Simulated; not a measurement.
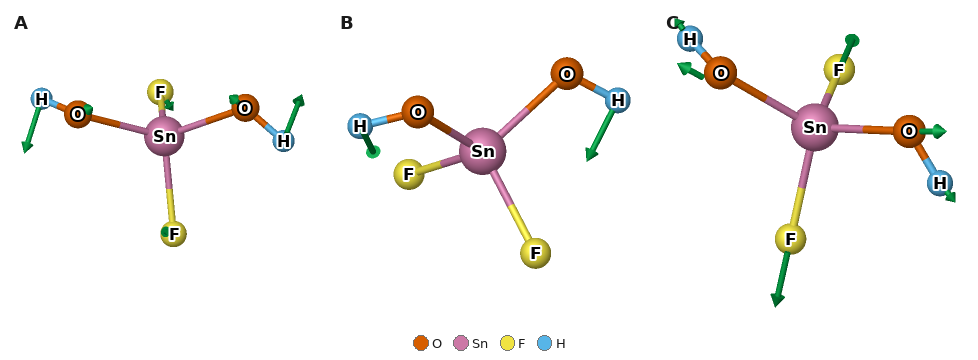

3 normal modes of one molecule or complex, as arrows. Harmonic vibrations computed with RKS PBE0-D4/def2-TZVP, core potentials on Sn at a stationary point of the same level.

Match the panels to the wavenumbers 107 cm⁻¹, 637 cm⁻¹, 904 cm⁻¹.

A: 107 cm⁻¹
B: 904 cm⁻¹, H–O–Sn bending
C: 637 cm⁻¹, in-phase stretching of 2 Sn–F bonds

Cost: the PBE0-D4/def2-TZVP vibrational analysis behind this (7 atoms in its input) needed 58 s (wall time) on 4 threads of Intel Xeon 6975P-C. The host was shared, so the time is rough. The program was a development build.
